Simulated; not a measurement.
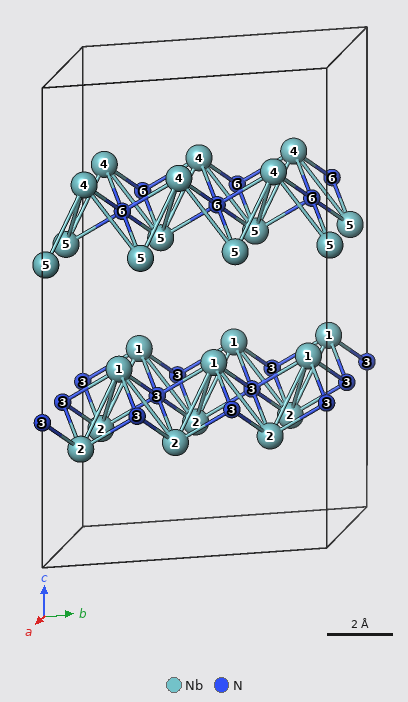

The input geometry (ball-and-stick view of the 2 × 3 repeat of the cell, with the vacuum cut short, seen slightly off an axis; atoms are numbered from 1 in the order of the input).

## Nb$_{2}$N: single-point calculation

- system: Nb$_{2}$N (slab, 6 atoms in the cell)
- method: DFT, PBE, dispersion d3bj, paw_fr, spin-orbit coupling, PAW set soft_1

The run did not end well. Figures and captions count atoms from 1; the log counts them from 0 in places.

## The input
```yaml
crystal:
  lattice:
    - [3.1149508251, 0.0, 0.0]
    - [-1.5574754126, 2.6976265461, 0.0]
    - [0.0, 0.0, 22.0289403215]
  atoms:
    - { symbol: Nb, position: [0.3333333333, 0.6666666667, 0.3070719727] }
    - { symbol: Nb, position: [0.6666666667, 0.3333333333, 0.2042767348] }
    - { symbol: "N", position: [0.0, 0.0, 0.2556743537] }
    - { symbol: Nb, position: [0.5, 1.3333333333, 0.5823675644] }
    - { symbol: Nb, position: [0.8333333333, 1.0, 0.4795723265] }
    - { symbol: "N", position: [0.1666666667, 0.6666666667, 0.5309699455] }
basis:
  ecutwfc: 420
kpoints:
  mp_grid: { grid: [12, 12, 1] }
hamiltonian:
  xc: pbe
  pseudopotentials: { kind: paw_fr, paw: { folder: soft_1 } }
  dispersion: d3bj
scf:
  occupations: { method: gaussian, width: 0.1 }
  initial_density: { chi_scale: 0.3 }
  lower_state_search: "off"
output:
  forces: true
  eigenvalues: true
efield:
  axis: 3
  dipole_correction: true
  ramp_width: 0.04
magnetization:
  noncollinear: true
  spin_orbit: true
```

Run on 1 thread of Intel Xeon (Granite Rapids), 32 GiB of memory available, shared host.

Launch command:
```bash
dft run input.yaml --threads 1 --pin off --max-ram 3072MiB --backend cpu --events-out ev --progress --plain --runs-dir out
```

## The program's output
```
Engine: dft, x86_64-unknown-linux-gnu
Pseudopotentials: kind: paw_fr
Pseudopotential: Nb, paw, valence charge 13, recommended cutoff 420 eV (normal), [file]
Pseudopotential: N, paw, valence charge 5, recommended cutoff 420 eV (normal), [file]
Functional definition: PBE
  parameter kappa = 0.804
  parameter beta = 0.06672455060314922
  exchange = pbe_x(kappa = kappa, mu = beta*pi^2/3)
  correlation = pbe_c(beta = beta)
non-collinear run that drives no moment, with spin-orbit: no starting moment large enough to seed its density (crystal.atoms[].spin), no starting occupations that ask for one, no magnetisation constraint and no magnetic field, so the semilocal B_xc is pinned to zero
Crystal: 6 atoms, lattice volume = 185.109 Å³
Basis set: ecut = 420 eV, 3577 PW (Γ), exchange–correlation on 48×48×300 points (8 copies of the dense FFT grid, shifted against one another)
Bands: 76, of which v1, the nominal top of the filled ones, is band 62 counted from 1 (61 counted from 0)
Symmetry: 1 space group operations + 1 with time reversal
k-points: 74 of 144 (time reversal used)
Projection manifold: j_resolved (fully-relativistic pseudo-atomic orbitals)
Non-local potential: Nb, projectors of the file, resolved by j, l = 0: 3, l = 1: 4, l = 2: 4, l = 3: 2
Non-local potential: N, projectors of the file, resolved by j, l = 0: 2, l = 1: 4, l = 2: 2
PAW form: soft (Blöchl's): semilocal exchange-correlation on the pseudo side does not see the compensation charge
PAW one-centre angular grid: Nb, 590 points (default); XC on 64 Gauss nodes
PAW one-centre angular grid: N, 110 points (default); XC on 64 Gauss nodes
Initial density: superposition of atomic densities (chi_scale 0.3, normalization cell, long waves kept whole (reshape's long-wave potential 1.86 eV rms))
Initial wavefunctions: pseudopotential atomic-orbital guess
Functional: x = pbe(κ = 0.804, μ = 0.2195149727645171), c = pbe(β = 0.06672455060314922)
SCF iter   1: F=—  HF=-18997.842800 eV  |F-HF|=—  |Δ(HF+E_count)|=         —  Δρ=1.37e-1  dr2=8.06e1  dr2_m=0.00e0 (ungated)  ethr=3.10e-3  |M|=0.00e0 ∫|m|=0.00e0 μB  |m|>n=0.0e0 m-floor=0.0e0 τ_xc=0.0e0  β_m=1.00  p=-0.000 e·Å  D=-1.23e-6 V/Å  ΔV_dip=0.00 eV  dr2_dipole=4.08e-6  V_vac-E_F(+/−)=2.30/2.30 eV  ⟨swp⟩=7.8  Hψ=29767  notcnv=0
efield: sawtooth ramp at fractional position 0.8733 (placed from the atoms, in the widest stretch of the axis that holds none; the zero of the levels goes with the place), width 0.0400; the density the first Hamiltonian is built on has a dipole p = -0.000 e·Å; the dipole correction subtracts the counter field D = -1.23e-6 V/Å, which shifts the + side's vacuum level by +0.00 eV against the − side's; the planar-averaged density in the ramp window peaks in size at 1.1e-5 e/Å³
preconditioner: auto → LDOS  [metal: Δε(μ)=0.002 eV  Ē_g=5.437 eV  σ=0.100 eV  W_gap=0.01  n_scr=14 (ndim 8)  ℏωp=14.9 eV  f_vac=0.440  D(μ)=5.89/eV (n_scr^D=46)  β→1.0]
spin=Noncollinear: LDOS preconditioning applied to the charge; magnetization (m_x, m_y, m_z) channels mix plain (no charge-response kernel on spin).
SCF iter   2: F=—  HF=-18988.509198 eV  |F-HF|=—  |Δ(HF+E_count)|=    9.33e0  Δρ=1.05e-1  dr2=2.36e1  dr2_m=0.00e0 (ungated)  ethr=3.10e-3  |M|=0.00e0 ∫|m|=0.00e0 μB  |m|>n=0.0e0 m-floor=0.0e0 τ_xc=0.0e0  β_m=0.82  p=-0.000 e·Å  D=-6.07e-5 V/Å  ΔV_dip=0.00 eV  dr2_dipole=8.25e-6  V_vac-E_F(+/−)=4.13/4.13 eV  ⟨swp⟩=6.4  Hψ=18582  notcnv=0  defer=396
SCF iter   3: F=—  HF=-18983.813116 eV  |F-HF|=—  |Δ(HF+E_count)|=    4.70e0  Δρ=1.19e-2  dr2=4.24e-1  dr2_m=0.00e0 (ungated)  ethr=3.10e-3  |M|=0.00e0 ∫|m|=0.00e0 μB  |m|>n=0.0e0 m-floor=0.0e0 τ_xc=0.0e0  β_m=0.83  p=-0.000 e·Å  D=-3.43e-5 V/Å  ΔV_dip=0.00 eV  dr2_dipole=2.84e-7  V_vac-E_F(+/−)=4.35/4.35 eV  ⟨swp⟩=4.7  Hψ=15191  notcnv=0  defer=294
SCF iter   4: F=—  HF=-18983.795584 eV  |F-HF|=—  |Δ(HF+E_count)|=   1.75e-2  Δρ=3.35e-3  dr2=3.89e-2  dr2_m=0.00e0 (ungated)  ethr=6.85e-4  |M|=0.00e0 ∫|m|=0.00e0 μB  |m|>n=0.0e0 m-floor=0.0e0 τ_xc=0.0e0  β_m=0.88  p=-0.000 e·Å  D=-1.88e-5 V/Å  ΔV_dip=0.00 eV  dr2_dipole=1.56e-7  V_vac-E_F(+/−)=4.52/4.52 eV  ⟨swp⟩=2.3  Hψ=8615  notcnv=0  defer=388
SCF iter   5: F=—  HF=-18983.800057 eV  |F-HF|=—  |Δ(HF+E_count)|=   4.47e-3  Δρ=1.37e-3  dr2=8.30e-3  dr2_m=0.00e0 (ungated)  ethr=6.27e-5  |M|=0.00e0 ∫|m|=0.00e0 μB  |m|>n=0.0e0 m-floor=0.0e0 τ_xc=0.0e0  β_m=0.80  p=-0.000 e·Å  D=-1.69e-6 V/Å  ΔV_dip=0.00 eV  dr2_dipole=2.32e-9  V_vac-E_F(+/−)=4.57/4.57 eV  ⟨swp⟩=2.5  Hψ=9235  notcnv=0  defer=388
SCF iter   6: F=—  HF=-18983.799339 eV  |F-HF|=—  |Δ(HF+E_count)|=   7.18e-4  Δρ=3.73e-4  dr2=4.31e-4  dr2_m=0.00e0 (ungated)  ethr=1.34e-5  |M|=0.00e0 ∫|m|=0.00e0 μB  |m|>n=0.0e0 m-floor=0.0e0 τ_xc=0.0e0  β_m=0.81  p=-0.000 e·Å  D=-4.02e-7 V/Å  ΔV_dip=0.00 eV  dr2_dipole=2.63e-9  V_vac-E_F(+/−)=4.61/4.61 eV  ⟨swp⟩=2.2  Hψ=7551  notcnv=0  defer=388
SCF iter   7: F=—  HF=-18983.799377 eV  |F-HF|=—  |Δ(HF+E_count)|=   3.83e-5  Δρ=9.27e-5  dr2=3.66e-5  dr2_m=0.00e0 (ungated)  ethr=6.96e-7  |M|=0.00e0 ∫|m|=0.00e0 μB  |m|>n=0.0e0 m-floor=0.0e0 τ_xc=0.0e0  β_m=0.82  p=-0.000 e·Å  D=-8.33e-7 V/Å  ΔV_dip=0.00 eV  dr2_dipole=1.22e-12  V_vac-E_F(+/−)=4.61/4.61 eV  ⟨swp⟩=2.7  Hψ=8651  notcnv=0  defer=388
SCF iter   8: F=—  HF=-18983.799230 eV  |F-HF|=—  |Δ(HF+E_count)|=   1.48e-4  Δρ=2.40e-5  dr2=2.14e-6  dr2_m=0.00e0 (ungated)  ethr=5.90e-8  |M|=0.00e0 ∫|m|=0.00e0 μB  |m|>n=0.0e0 m-floor=0.0e0 τ_xc=0.0e0  β_m=0.87  p=-0.000 e·Å  D=-3.30e-7 V/Å  ΔV_dip=0.00 eV  dr2_dipole=1.09e-13  V_vac-E_F(+/−)=4.61/4.61 eV  ⟨swp⟩=2.5  Hψ=8623  notcnv=0  defer=388
SCF iter   9: F=—  HF=-18983.799230 eV  |F-HF|=—  |Δ(HF+E_count)|=   5.65e-7  Δρ=9.78e-6  dr2=1.93e-7  dr2_m=0.00e0 (ungated)  ethr=3.45e-9  |M|=0.00e0 ∫|m|=0.00e0 μB  |m|>n=0.0e0 m-floor=0.0e0 τ_xc=0.0e0  β_m=0.82  p=-0.000 e·Å  D=-1.40e-7 V/Å  ΔV_dip=0.00 eV  dr2_dipole=1.15e-13  V_vac-E_F(+/−)=4.61/4.61 eV  ⟨swp⟩=2.6  Hψ=10045  notcnv=0  defer=388
```

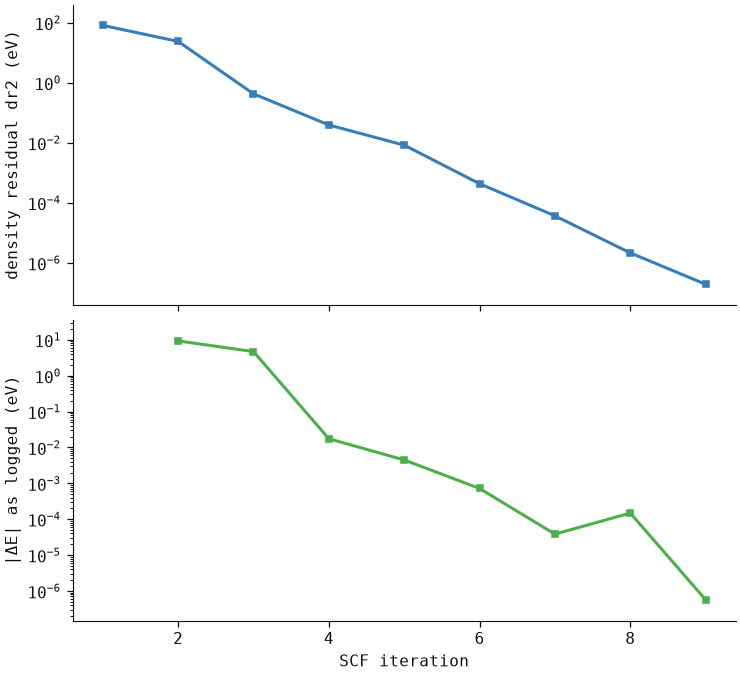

Convergence of the self-consistent field: density residual dr2 and size of the energy change against the SCF iteration. The run ended after 9 iterations.

```
Error: SIGTERM received: cancelled by the caller after 9 completed SCF iterations
```

## Outcome

| quantity | value |
| --- | --- |
| outcome | stopped at the time limit |
| wall time | 2.4 min |
| peak memory | 1.7 GiB |

## Diagnosis

Settings chosen away from the usual ones: scf.initial_density.chi_scale set to 0.3; hamiltonian.pseudopotentials set to {"kind": "paw_fr"}; magnetization set to {"noncollinear": true, "spin_orbit": true}; scf.lower_state_search set to off. The run was cut off by its time limit, so the output is incomplete.
